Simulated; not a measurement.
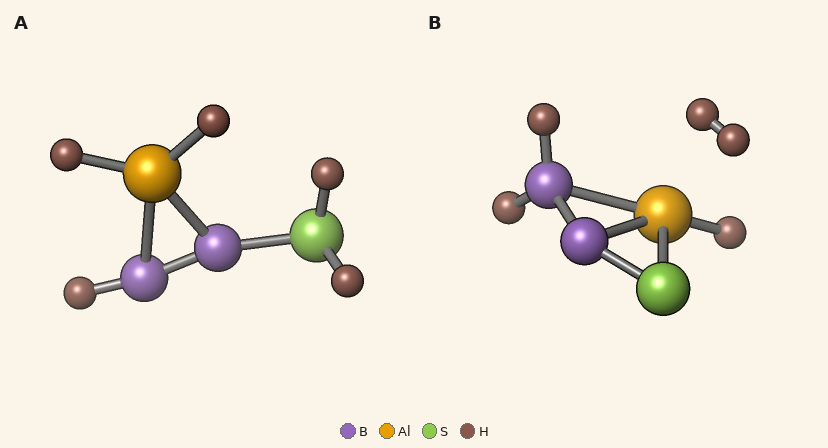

2 stationary structures of one formula. Geometries: PBE-D4/def2-SVP. Electronic energies: PBE-D4/def2-SVP, without zero-point energy. No frequency run is at hand to confirm each as a minimum. Each is one conformer, not always the lowest.

Rank them by energy, lowest first.

Answer. B is lowest; A lies 2.516 eV above it.

Run times: of two timed runs behind this (inputs of 9 atoms), the shorter took 25 s of wall time and the longer 56 s, on 2 threads of Arm Neoverse V1. The hosts were shared with other jobs. The program was a development build.
